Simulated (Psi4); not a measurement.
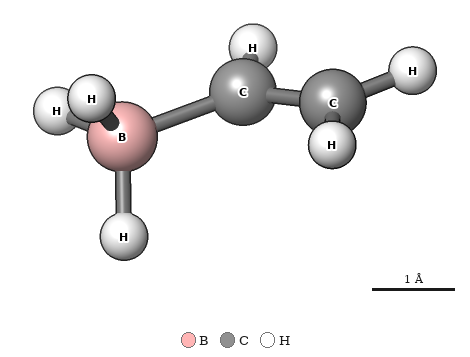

*The structure as given in the input (ball-and-stick view, seen at a tilt).*

Bond lengths as drawn: B–C 1.62 Å, B–H 1.23 Å, C–C 1.32 Å and C–H 1.08 to 1.10 Å.

**Run report: C$_{2}$H$_{6}$B (charge −1), single-point calculation (part 1 of 2)**

The run: single-point calculation of C$_{2}$H$_{6}$B, charge −1, multiplicity 3. Method and program: CCSD/cc-pVDZ, UHF (Psi4 1.11).

The geometry is that of the parent species in another charge or spin state. The geometry comes from this level: GFN2-xTB.

### Input (calc.inp)
```
memory 1.6 GB

molecule {
  -1 3
  B
  C 1 r2
  C 2 r3 1 a3
  H 1 r4 2 a4 3 d4
  H 1 r5 4 a5 2 d5
  H 1 r6 4 a6 5 d6
  H 2 r7 3 a7 1 d7
  H 3 r8 2 a8 7 d8
  H 3 r9 8 a9 2 d9

  r2 = 1.621288
  r3 = 1.32495
  a3 = 127.37671
  r4 = 1.226621
  a4 = 109.90299
  d4 = -61.15809
  r5 = 1.229583
  a5 = 108.88958
  d5 = 120.87627
  r6 = 1.226576
  a6 = 108.78747
  d6 = 118.60259
  r7 = 1.097595
  a7 = 115.11844
  d7 = -179.8455
  r8 = 1.08344
  a8 = 121.33473
  d8 = 179.99551
  r9 = 1.094354
  a9 = 114.17279
  d9 = 179.92921
  symmetry c1
}

set {
  basis           cc-pVDZ
  reference       uhf
  puream          true
  e_convergence   1e-09
  d_convergence   1e-08
  scf_type        pk
  num_frozen_docc 3
  maxiter         200
}

energy("ccsd")
```

Run on 1 thread of Intel Xeon @ 2.50GHz (Skylake/Cascade Lake), 16 GiB of memory available, shared host.

Launch command:
```bash
psi4 -n 1 calc.inp calc.out
```

### What the program printed
```
Psi4 1.11 release

   => Loading Basis Set <=

    Name: CC-PVDZ
    Role: ORBITAL
    Keyword: BASIS

         ---------------------------------------------------------
                                   SCF
                              UHF Reference
                        1 Threads,   1525 MiB Core
         ---------------------------------------------------------

  ==> Geometry <==

    Molecular point group: c1
    Full point group: C1

    Geometry (in Angstrom), charge = -1, multiplicity = 3:

       Center              X                  Y                   Z               Mass
    ------------   -----------------  -----------------  -----------------  -----------------
         B           -0.000089975857     0.359044755723    -1.340317858378    11.009305360000
         C           -0.000089975857     0.359044755723     0.280970141622    12.000000000000
         C           -0.000089975857    -0.693841926348     1.085284841983    12.000000000000
         H            1.010196343848    -0.197327573051    -1.757894751456     1.007825032230
         H           -0.024321692678     1.512275860072    -1.766164306940     1.007825032230
         H           -0.983860401843    -0.241170723420    -1.760348585027     1.007825032230
         H            0.002589830382     1.332578313396     0.787862649704     1.007825032230
         H           -0.002657901595    -1.703349867593     0.691928316780     1.007825032230
         H            0.001179356731    -0.638775918110     2.178251813509     1.007825032230

  Running in c1 symmetry.

  Rotational constants: A =      1.46384  B =      0.28623  C =      0.25388 [cm^-1]
  Rotational constants: A =  43884.91444  B =   8581.08302  C =   7610.98339 [MHz]
  Nuclear repulsion =   62.573907730658220

  Charge       = -1
  Multiplicity = 3
  Electrons    = 24
  Nalpha       = 13
  Nbeta        = 11

  ==> Algorithm <==

  SCF Algorithm Type is PK.
  DIIS enabled.
  MOM disabled.
  Fractional occupation disabled.
  Guess Type is SAD.
  Energy threshold   = 1.00e-09
  Density threshold  = 1.00e-08
  Integral threshold = 1.00e-12

  ==> Primary Basis <==

  Basis Set: CC-PVDZ
    Blend: CC-PVDZ
    Number of shells: 36
    Number of basis functions: 72
    Number of Cartesian functions: 75
    Spherical Harmonics?: true
    Max angular momentum: 2

  ==> Integral Setup <==

  Using in-core PK algorithm.
   Calculation information:
      Number of atoms:                   9
      Number of AO shells:              36
      Number of primitives:             96
      Number of atomic orbitals:        75
      Number of basis functions:        72

      Integral cutoff                 1.00e-12
      Number of threads:                 1

  Performing in-core PK
  Using 6909012 doubles for integral storage.
  We computed 221489 shell quartets total.
  Whereas there are 222111 unique shell quartets.

  ==> DiskJK: Disk-Based J/K Matrices <==

    J tasked:                  Yes
    K tasked:                  Yes
    wK tasked:                  No
    Memory [MiB]:             1144
    Schwarz Cutoff:          1E-12

  Minimum eigenvalue in the overlap matrix is 3.6011899908E-03.
  Reciprocal condition number of the overlap matrix is 6.9079545782E-04.
    Using symmetric orthogonalization.

  ==> Pre-Iterations <==

  SCF Guess: Superposition of Atomic Densities via on-the-fly atomic UHF (no occupation information).

   -------------------------
    Irrep   Nso     Nmo
   -------------------------
     A         72      72
   -------------------------
    Total      72      72
   -------------------------

  ==> Iterations <==

                        Total Energy        Delta E     RMS |[F,P]|

   @UHF iter SAD:  -102.89129689080335   -1.02891e+02   0.00000e+00
   @UHF iter   1:  -103.51888319153834   -6.27586e-01   6.78153e-03 DIIS/ADIIS
   @UHF iter   2:  -103.66790759617275   -1.49024e-01   4.01667e-03 DIIS/ADIIS
   @UHF iter   3:  -103.72120276223346   -5.32952e-02   9.17623e-04 DIIS/ADIIS
   @UHF iter   4:  -103.73432484330431   -1.31221e-02   5.19609e-04 DIIS/ADIIS
   @UHF iter   5:  -103.73874980661897   -4.42496e-03   2.30880e-04 DIIS/ADIIS
   @UHF iter   6:  -103.73959582491663   -8.46018e-04   7.89303e-05 DIIS
   @UHF iter   7:  -103.73965790450039   -6.20796e-05   2.95047e-05 DIIS
   @UHF iter   8:  -103.73966595411940   -8.04962e-06   9.71887e-06 DIIS
   @UHF iter   9:  -103.73966688709608   -9.32977e-07   3.88682e-06 DIIS
   @UHF iter  10:  -103.73966706121527   -1.74119e-07   1.69063e-06 DIIS
   @UHF iter  11:  -103.73966710255465   -4.13394e-08   4.79375e-07 DIIS
   @UHF iter  12:  -103.73966710587263   -3.31798e-09   1.70753e-07 DIIS
   @UHF iter  13:  -103.73966710634411   -4.71488e-10   8.67380e-08 DIIS
   @UHF iter  14:  -103.73966710650025   -1.56135e-10   4.51438e-08 DIIS
   @UHF iter  15:  -103.73966710654682   -4.65690e-11   2.18103e-08 DIIS
   @UHF iter  16:  -103.73966710655876   -1.19371e-11   9.55523e-09 DIIS
  Energy and wave function converged.

  ==> Post-Iterations <==

   @Spin Contamination Metric:   2.131768654E-02
   @S^2 Expected:                2.000000000E+00
   @S^2 Observed:                2.021317687E+00
   @S   Expected:                1.000000000E+00
   @S   Observed:                1.000000000E+00

    Orbital Energies [Eh]
    ---------------------

    Alpha Occupied:

       1A    -11.049941     2A    -10.981710     3A     -7.294867
       4A     -0.884145     5A     -0.619551     6A     -0.468555
       7A     -0.423624     8A     -0.347033     9A     -0.333724
      10A     -0.210992    11A     -0.196758    12A     -0.186007
      13A     -0.019431

    Alpha Virtual:

      14A      0.357187    15A      0.394002    16A      0.423359
      17A      0.473567    18A      0.486276    19A      0.499180
      20A      0.507241    21A      0.606523    22A      0.660962
      23A      0.727750    24A      0.798692    25A      0.822302
      26A      0.835933    27A      0.874179    28A      0.928023
      29A      0.958271    30A      0.983609    31A      1.038108
      32A      1.046811    33A      1.082033    34A      1.118049
      35A      1.140508    36A      1.153881    37A      1.171190
      38A      1.294224    39A      1.346520    40A      1.367686
      41A      1.416709    42A      1.428516    43A      1.535131
      44A      1.708183    45A      1.743754    46A      1.793074
      47A      1.830265    48A      1.832430    49A      1.870275
      50A      1.954295    51A      2.004792    52A      2.017497
      53A      2.071287    54A      2.125591    55A      2.136098
      56A      2.176615    57A      2.197203    58A      2.301494
      59A      2.395228    60A      2.412476    61A      2.442499
      62A      2.467961    63A      2.674450    64A      2.698191
      65A      2.749559    66A      2.782590    67A      2.785835
      68A      2.841018    69A      2.893978    70A      2.959351
      71A      3.197049    72A      3.449416

    Beta Occupied:

       1A    -11.027058     2A    -10.959169     3A     -7.297587
       4A     -0.776133     5A     -0.549057     6A     -0.454770
       7A     -0.405428     8A     -0.327169     9A     -0.194657
      10A     -0.191123    11A     -0.177539

    Beta Virtual:

      12A      0.250557    13A      0.369814    14A      0.403547
      15A      0.431671    16A      0.442977    17A      0.477424
      18A      0.490502    19A      0.510051    20A      0.546567
      21A      0.614135    22A      0.667048    23A      0.733007
      24A      0.801106    25A      0.842943    26A      0.912424
      27A      0.965619    28A      0.966399    29A      1.007260
      30A      1.008341    31A      1.050015    32A      1.095608
      33A      1.136004    34A      1.144900    35A      1.165825
      36A      1.182098    37A      1.184648    38A      1.324432
      39A      1.375822    40A      1.416755    41A      1.462691
      42A      1.505752    43A      1.539798    44A      1.749206
      45A      1.757063    46A      1.808810    47A      1.841656
      48A      1.856926    49A      1.875354    50A      1.957433
      51A      2.032510    52A      2.034003    53A      2.082964
      54A      2.146410    55A      2.168162    56A      2.206471
      57A      2.208656    58A      2.305644    59A      2.422717
      60A      2.448078    61A      2.450470    62A      2.519179
      63A      2.693556    64A      2.706860    65A      2.759294
      66A      2.790263    67A      2.792685    68A      2.845025
      69A      2.904964    70A      2.970055    71A      3.209350
      72A      3.461093

    Final Occupation by Irrep:
              A
    DOCC [    11 ]
    SOCC [     2 ]
    NA   [    13 ]
    NB   [    11 ]

  @UHF Final Energy:  -103.73966710655876

   => Energetics <=

    Nuclear Repulsion Energy =             62.5739077306582203
    One-Electron Energy =                -267.2511204994585228
    Two-Electron Energy =                 100.9375456622415470
    Total Energy =                       -103.7396671065587554

  UHF NO Occupations:
  HONO-2 :   11  A 1.9956604
  HONO-1 :   12  A 1.0000000
  HONO-0 :   13  A 1.0000000
  LUNO+0 :   14  A 0.0043396
  LUNO+1 :   15  A 0.0031578
  LUNO+2 :   16  A 0.0009624
  LUNO+3 :   17  A 0.0008914

Computation Completed

Properties will be evaluated at   0.000000,   0.000000,   0.000000 [a0]

Properties computed using the SCF density matrix

 Multipole Moments:

 ------------------------------------------------------------------------------------
     Multipole            Electronic (a.u.)      Nuclear  (a.u.)        Total (a.u.)
 ------------------------------------------------------------------------------------

 L = 1.  Multiply by 2.5417464519 to convert [e a0] to [Debye]
 Dipole X            :         -0.0031654            0.0030159           -0.0001495
 Dipole Y            :         -0.2541274           -0.2821912           -0.5363186
 Dipole Z            :          2.4146944           -0.2464661            2.1682282
 Magnitude           :                                                    2.2335737

 ------------------------------------------------------------------------------------

	total time  =          3 seconds =       0.05 minutes
 MINTS: Wrapper to libmints.

   Calculation information:
      Number of threads:                 1
      Number of atoms:                   9
      Number of AO shells:              36
      Number of SO shells:              36
      Number of primitives:             96
      Number of atomic orbitals:        75
      Number of basis functions:        72

      Number of irreps:                  1
      Integral cutoff                 1.00e-12
      Number of functions per irrep: [  72 ]

 OEINTS: Overlap, kinetic, potential, dipole, and quadrupole integrals
         stored in file 35.

      Computing two-electron integrals...done
      Computed 3181221 non-zero two-electron integrals.
        Stored in file 33.
```

Run time: the Psi4 run behind this (9 atoms in its input) needed 34 s of wall time on one thread of Intel Xeon Platinum 8259CL (Skylake/Cascade Lake). The machine was shared with other jobs.
